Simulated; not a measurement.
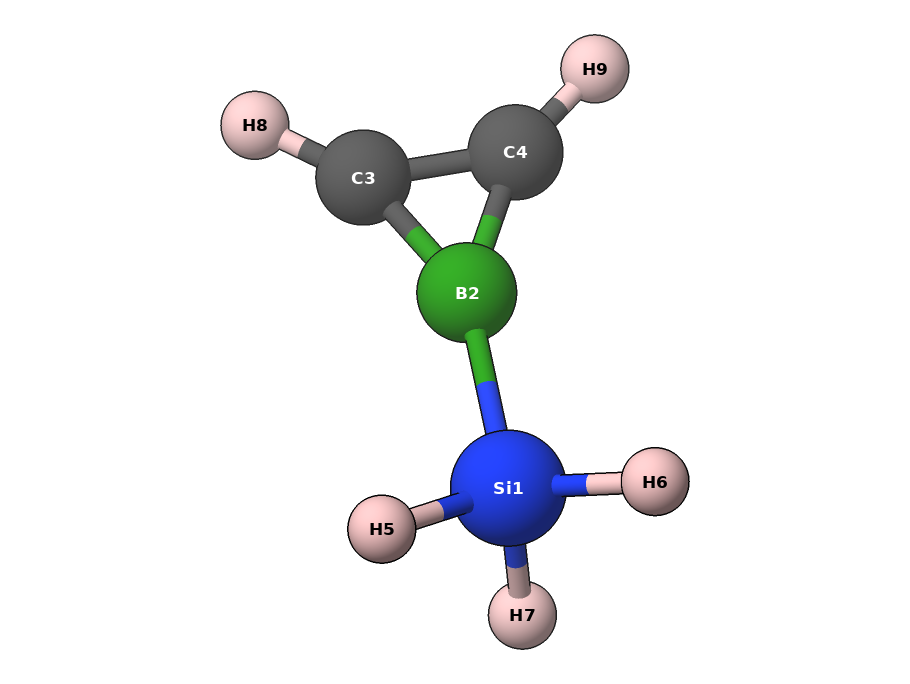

Computed geometry: PBE0-D4/def2-TZVP optimisation. No frequency run is at hand to confirm it as a minimum.

Give the bond lengths.

| bond | length (Å) | order |
| --- | --- | --- |
| Si1–B2 | 1.984 | single |
| Si1–H5 | 1.488 | single |
| Si1–H6 | 1.488 | single |
| Si1–H7 | 1.490 | single |
| B2–C3 | 1.473 | single |
| B2–C4 | 1.473 | single |
| C3–C4 | 1.340 | double |
| C3–H8 | 1.081 | single |
| C4–H9 | 1.081 | single |

The PBE0-D4/def2-TZVP relaxation behind this (9 atoms in its input) took 28 s of wall time on 2 threads of Intel Xeon Platinum 8259CL. The host was shared, so the time is rough. The program was a development build.
